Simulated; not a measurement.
# AlRh: which structure is lowest

Which of 2 starting structures gives the lowest energy for AlRh? Each is relaxed alike.

Program: an electronic-structure code. Level of theory: DFT PBE, scalar-relativistic, plane waves, PAW. These are calculated values, not measurements.

**1. Starting point**

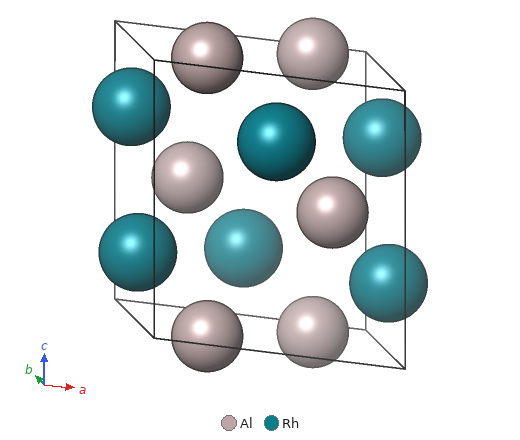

Start, viewed slightly off an axis; aluminium light grey, rhodium blue. Atoms on the faces are drawn again on the opposite ones. The cell drawn here is the conventional one.

Coordinates:

```xyz
4
Lattice="2.5569 -1.8685 0.0000 2.5569 1.8685 0.0000 -0.9281 0.0000 5.5224" Properties=species:S:1:pos:R:3 pbc="T T T"
Al    1.2785    0.9342    0.0000
Al    0.8144   -0.9342    2.7612
Rh    2.3249   -0.3049    1.3806
Rh    1.8608    0.3049    4.1418
```

This is candidate A: tenorite type (C2/c, No. 15).

**2. Probe: one point at the start (candidate A)**

File input.yaml:

```yaml
crystal:
  lattice:
    - [2.5569105877, -1.8684548919, 0.0]
    - [2.5569105877, 1.8684548919, 0.0]
    - [-0.928091341, 0.0, 5.5223525649]
  atoms:
    - { symbol: Al, position: [0.0, 0.5, 0.0] }
    - { symbol: Al, position: [0.5, 0.0, 0.5] }
    - { symbol: Rh, position: [0.5816, 0.4184, 0.25] }
    - { symbol: Rh, position: [0.4184, 0.5816, 0.75] }
basis:
  ecutwfc: 420
kpoints:
  mp_grid: { grid: [6, 6, 4] }
hamiltonian:
  xc: pbe
scf:
  occupations: { method: gaussian, width: 0.1 }
  lower_state_search: "off"
output:
  forces: true
  stress: true
  eigenvalues: true
```

Started as:

```sh
$ dft run input.yaml --threads 1 --pin off --max-ram 2560MiB --backend cpu --events-out ev --progress --plain --runs-dir out
```

Standard output, cut to the lines that bear on the results:

```text
[...]
SCF converged after 6 iterations
Free energy (F): -13878.433260 eV
[...]
E sigma→0 (E₀):  -13878.431401 eV
Entropy (-TS):   -0.003718 eV (-0.930 meV/atom)
Fermi energy:    16.465838 eV
[...]
--- Forces (eV/Å), atoms counted from 1 ---
  atom   1  Al    -0.00000000     0.00000000    -0.00000000
  atom   2  Al     0.00000000     0.00000000     0.00000000
  atom   3  Rh     0.00000000    -2.13866557     0.00000000
  atom   4  Rh     0.00000000     2.13866557     0.00000000
[...]
--- Stress (GPa, compression-positive) ---
       73.601685       0.000000     -18.545710
        0.000000      39.707692       0.000000
      -18.545712       0.000000      87.781961
  P = ⅓ Tr σ = 67.0304 GPa (670.304 kbar)
--- Band table (eV; the first three rows and the last of 47) ---
  k-point 0: bands = ["-61.8794", "-61.8593", "-30.2208", "-29.9920", "-29.8831", "-29.8775", "-29.7450", "-29.7425", "6.5394", "10.4153", "11.2055", "11.4269", "12.2355", "12.4370", "12.7275", "13.1302", "13.7961", "13.9655", "14.1756", "14.4280", "17.3847", "21.9460", "24.2596", "25.0114"]
[...]
```

Wall time 1.8 s (1 thread of Intel Xeon Platinum 8488C (Sapphire Rapids), shared host); peak memory 0.4 GiB.

The probe gives pressure 67.0 GPa, largest force 2.14 eV/Å, gap on this mesh none (metal). With stress or forces this large, a rough relaxation on a coarse mesh goes ahead of the careful one.

(Part 1 of 4 ends here.)
